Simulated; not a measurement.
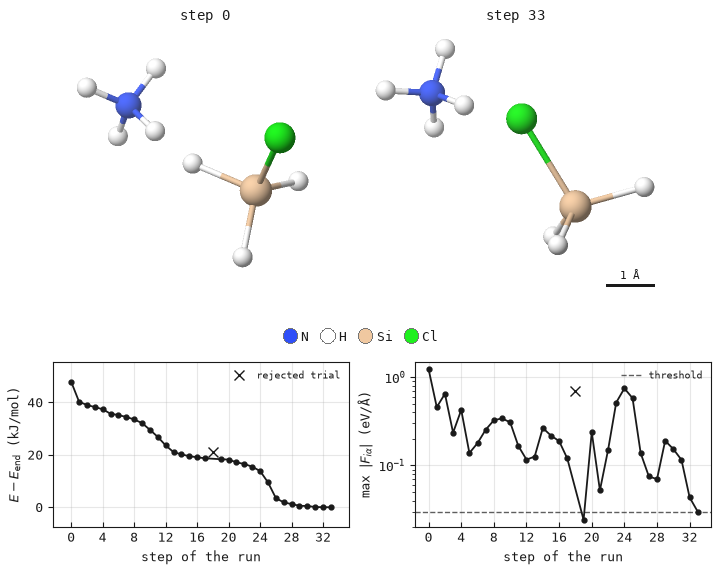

First and last geometry of a relaxation of SiNH7Cl (charge +1) (coarse preliminary run), with the history of the run. Style: ball-and-stick. Shown from a free direction.

Method: RKS PBE-D4/def2-SVP.

Input file:
```yaml
crystal:
  periodic: [false, false, false]
  atoms:
    - {symbol: N, position_ang: [0.030700, 0.027700, -1.965600]}
    - {symbol: H, position_ang: [-0.074700, 0.199100, -0.902100]}
    - {symbol: H, position_ang: [-0.840000, -0.377400, -2.323700]}
    - {symbol: H, position_ang: [0.804900, -0.624800, -2.125700]}
    - {symbol: H, position_ang: [0.219700, 0.915000, -2.443100]}
    - {symbol: Si, position_ang: [-0.109100, -0.081500, 1.996700]}
    - {symbol: Cl, position_ang: [1.490700, 0.714900, 2.849200]}
    - {symbol: H, position_ang: [0.006800, -1.519200, 1.792000]}
    - {symbol: H, position_ang: [-0.151800, 0.427400, 0.552900]}
    - {symbol: H, position_ang: [-1.377300, 0.318900, 2.569400]}
basis:
  gaussian: {orbitals: def2-SVP}
total_charge: 1
hamiltonian: {xc: pbe, dispersion: d4}
relax: {f_tol: 0.03, max_steps: 250}
```

Command:
```bash
dft run in.yaml --threads 4 --pin off --events-out ev --progress --plain --max-ram 9574MiB
```

### Read the history and describe the run.

It converged. The energy falls by 47.9 kJ/mol in 32 accepted moves (33 points after the start). Largest force component: 1.2 eV/Å at the start, 0.03 eV/Å at the end. The line search rejected the trial step at point 18 of the run, counted from 0. The forces were under the threshold at step 19 (counted from 0), but the run went on from there. The atom that moves furthest after the best rigid fit is Cl7 (2.06 Å). Largest moves by element: Cl 2.06 Å, H 2.00 Å, Si 0.39 Å, N 0.29 Å. Some distances before and after: H5–Cl7 5.446 → 2.049 Å, Si6–Cl7 1.980 → 2.149 Å, N1–H5 1.025 → 1.074 Å, N1–H2 1.082 → 1.035 Å. Among the angles between lasting bonds that change: H8–Si6–H9 101.4° → 112.5°, Cl7–Si6–H10 115.2° → 105.8°, H9–Si6–H10 104.9° → 112.6°. The run took 25 s on 4 threads of Arm Neoverse V1, with other jobs on the host.
